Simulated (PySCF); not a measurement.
# diaminoborane (BN₂H₅): NMR shifts, electronic excitations and K edges in gas and solvents, part 2 of 2

PySCF 2.14.0. Atoms count from 0. Earlier steps stand in the parts before.

### Step 5. Ultraviolet spectrum: B3LYP/def2-SVPD in chloroform

What the job is given:

```
{"job": {"kind": "uv", "xc": "B3LYP", "basis": "def2-SVPD", "solvent": "chloroform", "nstates": 6, "ntriplets": 0}, "charge": 0, "multiplicity": 1}
N     -1.229723    -0.074921    -0.225815
B      0.057927    -0.395885     0.255770
N      1.200755     0.393728     0.006075
H     -2.028437    -0.662696    -0.042614
H     -1.442631     0.731601    -0.796493
H      0.188531    -1.402171     0.921476
H      2.109895     0.142900     0.362960
H      1.198695     1.248176    -0.533800
```

Method: TDDFT B3LYP/def2-SVPD, vertical, IEF-PCM chloroform (non-equilibrium linear response), core orbitals frozen in the response.

The log of the run:

```text
coarse grid: 6312 points
cycle   1  E = -137.3003850668  dE =  1.376e-01  |g| = 5.091e-01  |ddm| = 4.163e+00
cycle   2  E = -137.2467951330  dE =  5.359e-02  |g| = 7.108e-01  |ddm| = 1.220e+00
cycle   3  E = -137.3608752033  dE = -1.141e-01  |g| = 4.190e-02  |ddm| = 6.317e-01
cycle   4  E = -137.3612869573  dE = -4.118e-04  |g| = 1.414e-02  |ddm| = 9.741e-02
cycle   5  E = -137.3613426687  dE = -5.571e-05  |g| = 1.374e-03  |ddm| = 2.827e-02
cycle   6  E = -137.3613432229  dE = -5.542e-07  |g| = 2.273e-04  |ddm| = 2.815e-03
final grid: 60056 points
cycle   7  E = -137.3756776322  dE = -1.508e-05  |g| = 5.967e-03  |ddm| = 5.420e-02
cycle   8  E = -137.3756690578  dE =  8.574e-06  |g| = 8.768e-03  |ddm| = 1.221e-02
cycle   9  E = -137.3756853408  dE = -1.628e-05  |g| = 6.493e-05  |ddm| = 6.910e-03
cycle  10  E = -137.3756853418  dE = -1.002e-09  |g| = 4.622e-05  |ddm| = 3.051e-04
cycle  11  E = -137.3756853423  dE = -5.010e-10  |g| = 1.588e-05  |ddm| = 8.897e-05
converged SCF energy = -137.3756853423

Static polarisability (au): isotropic 41.711, principal 33.821 42.092 49.220

Singlet excitations
state   eV       nm        f      main configurations
  1   6.0101    206.3   0.00000   H->L 0.99
  2   6.9666    178.0   0.06814   H->L+1 0.96
  3   7.3453    168.8   0.00071   H->L+3 0.98
  4   7.3940    167.7   0.22496   H->L+2 0.96
  5   7.9967    155.0   0.07094   H-1->L 0.96
  6   8.4480    146.8   0.00000   H->L+4 0.93
```

It took 3.5 s on 1 thread of Arm Neoverse V1, shared host; peak memory 0.44 GiB.

In short: HOMO -6.71 eV, LUMO 0.35 eV; lowest singlet 6.01 eV.

### Step 6. K-edge absorption: BHandHLYP/aug-pcX-1+pcseg-1

The job, as its differences from that of step 5:

```diff
@@ -1,2 +1,2 @@
-{"job": {"kind": "uv", "xc": "B3LYP", "basis": "def2-SVPD", "solvent": "chloroform", "nstates": 6, "ntriplets": 0}, "charge": 0, "multiplicity": 1}
+{"job": {"kind": "xas", "xc": "BHandHLYP", "basis": {"default": "aug-pcX-1", "H": "pcseg-1"}}, "charge": 0, "multiplicity": 1}
 N     -1.229723    -0.074921    -0.225815
```

Method: core-valence-separated TDA BHandHLYP/aug-pcX-1 H:pcseg-1, K edges, non-relativistic, gas phase.

The log of the run:

```text
coarse grid: 6312 points
cycle   1  E = -137.2966030150  dE =  1.860e-01  |g| = 4.045e-01  |ddm| = 2.368e+00
cycle   2  E = -137.3076330870  dE = -1.103e-02  |g| = 3.727e-01  |ddm| = 4.613e-01
cycle   3  E = -137.3357132370  dE = -2.808e-02  |g| = 3.203e-02  |ddm| = 2.262e-01
cycle   4  E = -137.3359271952  dE = -2.140e-04  |g| = 1.234e-02  |ddm| = 3.837e-02
cycle   5  E = -137.3359648260  dE = -3.763e-05  |g| = 1.159e-03  |ddm| = 9.206e-03
cycle   6  E = -137.3359652919  dE = -4.659e-07  |g| = 2.036e-04  |ddm| = 1.985e-03
final grid: 60056 points
cycle   7  E = -137.3549131744  dE = -2.997e-05  |g| = 3.436e-03  |ddm| = 1.436e-02
cycle   8  E = -137.3549131641  dE =  1.028e-08  |g| = 3.531e-03  |ddm| = 3.530e-03
cycle   9  E = -137.3549155041  dE = -2.340e-06  |g| = 9.585e-05  |ddm| = 1.829e-03
cycle  10  E = -137.3549155092  dE = -5.081e-09  |g| = 3.139e-05  |ddm| = 1.673e-04
cycle  11  E = -137.3549155096  dE = -4.037e-10  |g| = 1.525e-05  |ddm| = 4.048e-05
converged SCF energy = -137.3549155096

B K edge
   eV          f      from atoms
  188.453   0.08314   B1
  190.191   0.00675   B1
  190.739   0.01009   B1
  190.742   0.00239   B1
  191.395   0.00424   B1
  192.433   0.00020   B1
  192.463   0.00383   B1
  193.044   0.00345   B1

N K edge
   eV          f      from atoms
  398.964   0.01060   N0
  398.965   0.00757   N2
  399.826   0.02669   N0
  399.827   0.02634   N2
  399.838   0.01521   N2 N0
  399.839   0.03964   N0 N2
  400.794   0.00145   N0
  400.796   0.00207   N2
  401.437   0.00036   N0 N2
  401.439   0.00002   N2 N0
  401.661   0.00936   N0
  401.662   0.00464   N2
```

Wall time 2.7 s (1 thread of Arm Neoverse V1, shared host); peak memory 0.46 GiB.

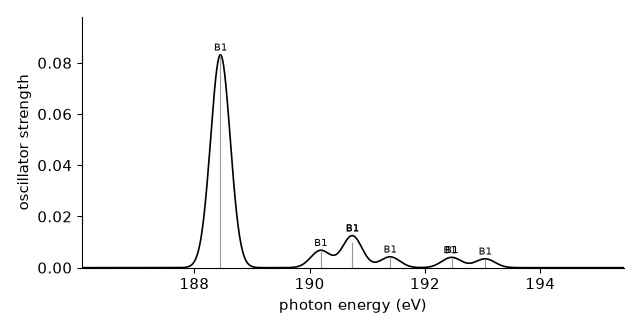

The B K edge. Lines are broadened to a width of 0.40 eV (Gaussian).

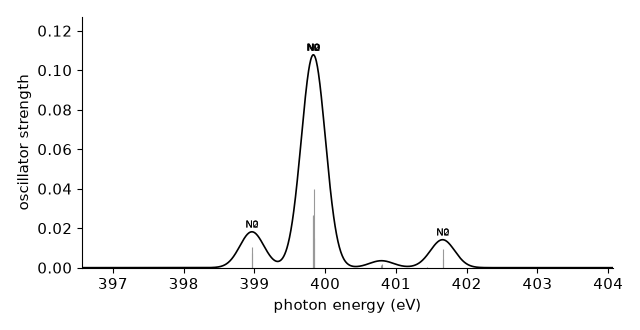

The N K edge. Lines are broadened to a width of 0.40 eV (Gaussian).

### Step 7. Comparing the runs: electronic excitations

Excitations and ground-state properties, with basis size and wall time:

| run | lowest singlet (eV) | brightest (eV) | f | gap (eV) | α (Å³) | μ (D) | functions | time |
| --- | --- | --- | --- | --- | --- | --- | --- | --- |
| B3LYP/def2-SVPD | 5.92 | 7.60 | 0.183 | 6.96 | 5.15 | 1.37 | 100 | 5.4 s |
| B3LYP/def2-SVPD in chloroform | 6.01 | 7.39 | 0.225 | 7.05 | 6.18 | 1.67 | 100 | 3.5 s |

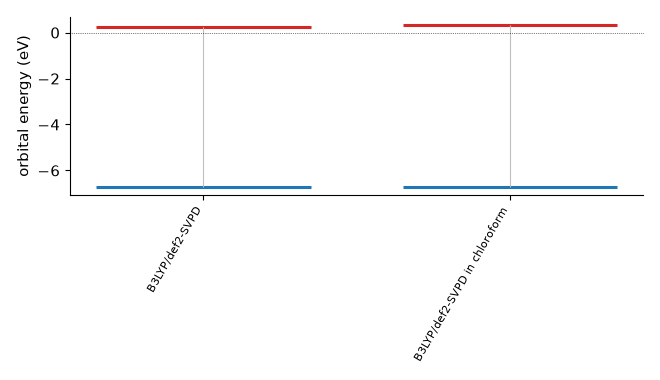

HOMO (blue) and LUMO (red) run by run.

### Step 8. Summary of results

What follows sums up all 2 parts.

```
                                                                           quantity                                                  value
                                                                        point group                                                    C2v
                                               rotational constants (main isotopes)                                  53.23, 9.02, 7.72 GHz
 ¹H shifts against TMS (PBE0/pcSseg-1, chloroform, means over atoms taken as alike)                                         3.94, 2.44 ppm
¹⁵N shifts against NH3 (PBE0/pcSseg-1, chloroform, means over atoms taken as alike)                                               69.5 ppm
                            ¹¹B shifts against BF3·OEt2 (PBE0/pcSseg-1, chloroform)                                               23.8 ppm
                                                   lowest singlet (B3LYP/def2-SVPD)                            5.92 eV (209 nm), f = 0.000
                                           brightest single state of those computed                            state 4, 7.60 eV, f = 0.183
                                              surface potential, least and greatest                                     -0.90 V and 1.56 V
                                                                           B K edge  first line 188.45 eV, strongest 188.45 eV (f = 0.083)
                                                                           N K edge  first line 398.96 eV, strongest 399.84 eV (f = 0.040)
                                                        range of the lowest singlet                                        5.92 to 6.01 eV
```

Relaxing lowered the energy by 0.152 eV in 8 steps; the close pair that moved most is B1–H5, from 1.164 to 1.214 Å. No frequency check was run at this level, so the end point may be a saddle. At PBE0/pcSseg-1: Shielding is most anisotropic at N0, N2 (span 107 ppm, paramagnetic term -120 ppm). The lowest singlet, at 5.92 eV, is HOMO→LUMO 0.99 and is dark; of the 6 states computed, the strongest absorption comes from state 4 at 7.60 eV. States above −ε(HOMO) lie where TDDFT describes them poorly and they hang on the basis; the brightest is among them. The dipole moment, 1.37 D, compares with 1.25 D measured. At the B edge the strongest single line lifts a 1s electron of B1 into LUMO+6 (weight 0.81), and it is the first line. At the N edge the strongest single line lifts a 1s electron of N0 and N2 into several orbitals, led by LUMO+2 (weight 0.29), 0.9 eV above the first line. Absolute edge energies from this method are off by several eV; spacings are better. The lowest singlet runs from 5.92 eV (B3LYP/def2-SVPD) to 6.01 eV (B3LYP/def2-SVPD in chloroform), while the orbital gap spans 6.96 to 7.05 eV. The lowest state need not be the same one in every run.
